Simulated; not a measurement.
C2H3MgNaO

Input file:

```
crystal:
  periodic: [false, false, false]
  atoms:
    - {symbol: C, position_ang: [-0.280610, -1.068022, 0.908756]}
    - {symbol: C, position_ang: [0.967466, -1.539841, 1.222036]}
    - {symbol: Mg, position_ang: [-1.739566, 0.693718, -1.377977]}
    - {symbol: Na, position_ang: [1.159552, 0.790766, -0.396029]}
    - {symbol: O, position_ang: [-0.647611, -0.587044, -0.279386]}
    - {symbol: H, position_ang: [1.721889, -1.731440, 0.438120]}
    - {symbol: H, position_ang: [-1.049029, -1.036523, 1.712950]}
    - {symbol: H, position_ang: [1.191559, -1.890976, 2.238580]}
basis:
  gaussian:
    orbitals: def2-TZVPD
total_charge: 0
hamiltonian:
  xc: pbe0
output: {forces: true, orbitals: {seedname: orbitals}}
```

Command:

```sh
dft run input.yaml --threads 1 --pin off --max-ram 2610MiB --events-out events.jsonl --progress --plain --runs-dir runs
```

Geometry: BLYP-D3(BJ)/def2-SVP.

The calculation used an electronic-structure code, isolated molecule in a Gaussian basis; Kohn-Sham density functional theory, functional PBE0.

Q: Predict the electron density and electron localisation function between the atoms.

A: C–O (1.33 Å): the density is about 2.5 e/Å³ at the midpoint; the ELF peaks at about 0.85 between the atoms (a polar covalent bond).
C–C (1.37 Å): ρ at the midpoint is about 2.2 e/Å³; the ELF peaks at about 0.95 between the atoms: a covalent bond.

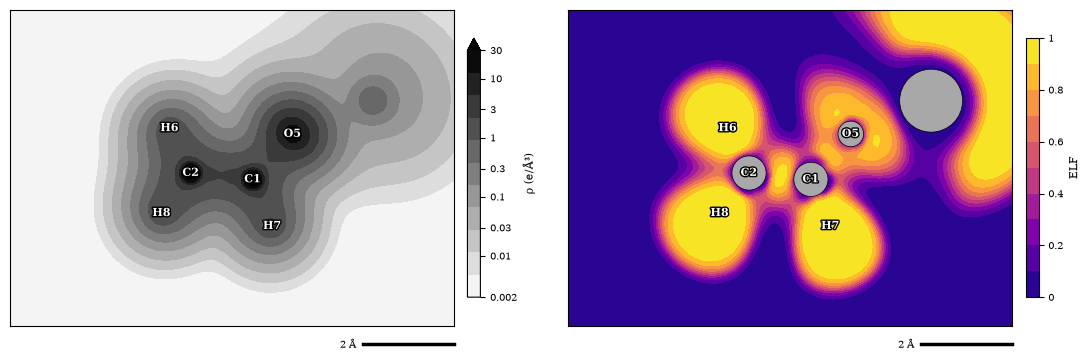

Computed electron density and electron localisation function on the plane of atoms C2, C1 and H7, in this order. Grey discs cover the atomic cores in the ELF map. 

Timing: the run behind this (8 atoms in its input) took 27 s of wall time on one thread of Intel Xeon at 2.5 GHz (Skylake/Cascade Lake). The host was shared, and the program was a development build.
